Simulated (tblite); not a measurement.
**GFN2-xTB run of C3H4O2 (acrylic acid)**

What is the energy change on altering one bond length of C3H4O2 (acrylic acid) at GFN2-xTB? 

The calculation is run with tblite 0.8.0.

13 further runs of the same task are left out: 13 set aside as unsound or not needed.

### 1 Starting point

C3H4O2 has 9 atoms, charge 0, and is taken as a singlet. SMILES: `C=CC(=O)O`. The shape was relaxed beforehand at GFN2-xTB. This is one conformer, not always the lowest.

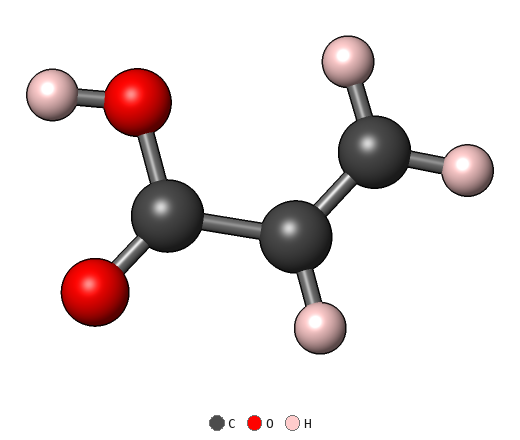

Viewed from a chosen angle; carbon dark grey, oxygen red, hydrogen pink.

### 2 Vibrational wavenumbers at GFN2-xTB

input.xyz reads:

```xyz
9

C     -0.274218     0.380724    -1.376510
C     -0.168222    -0.597507    -0.488812
C      0.173622    -0.378330     0.930095
O      0.273516    -1.259962     1.746338
O      0.369167     0.911333     1.247631
H     -0.525670     0.185853    -2.405354
H     -0.111409     1.407993    -1.096662
H     -0.326294    -1.634813    -0.745791
H      0.589499     0.984698     2.189066
```

script.py reads:

```python
# GFN2-xTB harmonic vibrations
import json
import numpy as np
from tblite.interface import Calculator
from tblite.interface import symbols_to_numbers
from ase.data import atomic_masses

symbols = list(map(str, np.loadtxt("input.xyz", skiprows=2, usecols=0, dtype=str, ndmin=1)))
numbers = np.array(symbols_to_numbers(symbols))
positions = np.loadtxt("input.xyz", skiprows=2, usecols=(1, 2, 3), ndmin=2) / 0.52917721

tb = Calculator("GFN2-xTB", numbers, positions, charge=0, uhf=0)
tb.set("verbosity", 0)
tb.set("accuracy", 0.01)
wfn = tb.singlepoint()
h = 0.005  # bohr
n = positions.size
H, D = np.zeros((n, n)), np.zeros((n, 3))
for a in range(n):
    g, d = [], []
    for sign in (1, -1):
        x = positions.ravel().copy()
        x[a] += sign * h
        tb.update(x.reshape(-1, 3))
        y = tb.singlepoint()
        g.append(y.get('gradient').ravel())
        d.append(y.get('dipole'))
    H[a], D[a] = (g[0] - g[1]) / (2 * h), (d[0] - d[1]) / (2 * h)
mass = np.repeat(atomic_masses[numbers], 3)
H = (H + H.T) / 2 / np.sqrt(np.outer(mass, mass))
# project out translations and rotations
com = positions - atomic_masses[numbers] @ positions / atomic_masses[numbers].sum()
T = [np.tile(v, len(numbers)) for v in np.eye(3)] + [np.cross(com, v).ravel() for v in np.eye(3)]
U, sv, _ = np.linalg.svd((np.array(T) * np.sqrt(mass)).T)
Q = U[:, (sv > 1e-3 * sv.max()).sum():]
w, V = np.linalg.eigh(Q.T @ H @ Q)
freq = np.sign(w) * np.sqrt(np.abs(w)) * 5140.487
inten = (((Q @ V).T / np.sqrt(mass)) @ D) ** 2
inten = inten.sum(axis=1) * 974.88
print(f"E = {wfn.get('energy'):.8f} Eh, max gradient {np.abs(wfn.get('gradient')).max():.2e} Eh/bohr")
print("mode   frequency/cm^-1   IR/(km/mol)")
for i, (v, s) in enumerate(zip(freq, inten), 1):
    print(f"{i:4d} {v:14.2f} {s:14.3f}")
zpe = freq[freq > 0].sum() / 2 / 219474.63
print(f"imaginary modes: {(freq < -10).sum()}, zero-point energy {zpe:.6f} Eh = {zpe * 2625.4996:.4f} kJ/mol")
out = {k: np.asarray(wfn.get(k)).tolist() for k in ("energy", "gradient", "charges", "dipole", "orbital-energies", "orbital-occupations")}
out.update(symbols=symbols, positions=(positions * 0.529177210903).tolist(), frequencies=freq.tolist(), intensities=inten.tolist(), zpe=zpe)
json.dump(out, open("results.json", "w"))
```

The run is started by

```sh
$ python script.py
```

The program printed:

```text
E = -16.56292851 Eh, max gradient 2.90e-05 Eh/bohr
mode   frequency/cm^-1   IR/(km/mol)
   1          76.76          0.005
   2         261.43          0.900
   3         429.59          4.856
   4         520.61          6.388
   5         552.92         41.972
   6         623.74        162.663
   7         774.99         62.834
   8         849.94         10.719
   9         920.78         10.119
  10        1015.17         72.252
  11        1017.18         35.337
  12        1143.62        170.460
  13        1250.22         93.853
  14        1261.14         58.182
  15        1387.95         15.748
  16        1674.75          9.699
  17        1760.79        476.542
  18        3090.53          8.890
  19        3105.12          6.293
  20        3138.51         17.902
  21        3457.78         39.331
imaginary modes: 0, zero-point energy 0.064503 Eh = 169.3524 kJ/mol
```

Wall time 0.74 s (1 thread of Intel Xeon at 2.50GHz (Skylake/Cascade Lake), shared host).

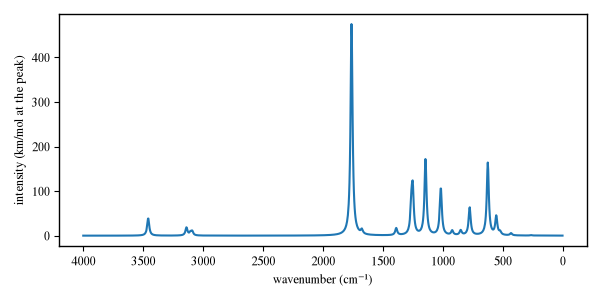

Harmonic infrared spectrum, unscaled, lines broadened by 10 cm⁻¹.

### 3 The distorted shape: energy and forces at GFN2-xTB

input.xyz reads:

```xyz
9

C     -0.135903     1.209429    -1.172952
C     -0.039703     0.231689    -0.283252
C      0.310047     0.449759     1.133818
O      0.432327    -0.433531     1.944978
O      0.487727     1.741219     1.454798
H     -0.390943     1.015159    -2.200942
H      0.038957     2.235069    -0.895272
H     -0.342430    -1.633290    -0.742490
H      0.716287     1.815599     2.394178
```

job.py reads:

```python
import json
import numpy as np
from ase.io import read
from tblite.ase import TBLite
from ase.units import Debye

system = read("input.xyz")
start = system.get_positions()

system.calc = TBLite(
    method="GFN2-xTB",
    multiplicity=1,
    accuracy=0.1,
    spin_polarization=1.0,
    verbosity=0,
)
print(f"Potential energy: {system.get_potential_energy():.6f} eV")
print(f"Dipole: {np.linalg.norm(system.get_dipole_moment()) / Debye:.4f} D")
print("Charges:", np.round(system.get_charges(), 4))
print("Forces (eV/angstrom):")
for a, F in zip(system, system.get_forces()):
    print(f"{a.symbol:<2} {F[0]:11.6f} {F[1]:11.6f} {F[2]:11.6f}")
json.dump(dict(energy=system.get_potential_energy(), forces=system.get_forces().tolist(), dipole=system.get_dipole_moment().tolist(), charges=system.get_charges().tolist(),
               symbols=system.get_chemical_symbols(), start=start.tolist(), final=system.positions.tolist()), open("results.json", "w"))
```

The run is started by

```sh
$ python job.py
```

The program printed:

```text
Potential energy: -447.469540 eV
Dipole: 3.0257 D
Charges: [-0.0603 -0.0256  0.3672 -0.3977 -0.3761  0.0755  0.0984 -0.0148  0.3334]
Forces (eV/angstrom):
C    -0.121213   -1.259800    0.072224
C    -0.375002   -1.566830   -0.884555
C    -0.091111   -0.996800   -0.023306
O     0.026427    0.149491    0.072174
O    -0.046296    0.062051   -0.209694
H     0.000222    0.070959   -0.035407
H     0.033198    0.086716    0.103601
H     0.576011    3.500519    0.894670
H    -0.002236   -0.046305    0.010293
```

Wall time 1.7 s (1 thread of Intel Xeon at 2.50GHz (Skylake/Cascade Lake), shared host).

### 4 Outcome

At GFN2-xTB:

| quantity | value |
| --- | --- |
| first shape: total energy | -16.56293 Eh |
| first shape: dipole moment | 2.40 D |
| first shape: HOMO energy | -11.52 eV |
| first shape: LUMO energy | -7.75 eV |
| first shape: HOMO–LUMO gap | 3.76 eV |
| first shape: largest force on an atom | 0.002 eV/Å |
| first shape: lowest harmonic wavenumber | 77 cm⁻¹ |
| first shape: highest harmonic wavenumber | 3458 cm⁻¹ |
| first shape: zero-point energy | 169.4 kJ/mol |
| distorted shape: total energy | -16.44420 Eh |
| distorted shape: dipole moment | 3.03 D |
| distorted shape: largest force on an atom | 3.659 eV/Å |
| energy change with the C2–H8 bond stretched from 1.080 to 1.944 Å | 3.231 eV |

What this shows: With the C2–H8 bond stretched from 1.080 to 1.944 Å the energy rises by 3.23 eV (75 kcal/mol). All 21 modes (first shape) are real, so the shape is a minimum at this level. Mulliken charges (first shape) run from -0.41 on O4 to +0.36 on C3. Mulliken charges (distorted shape) run from -0.40 on O4 to +0.37 on C3.
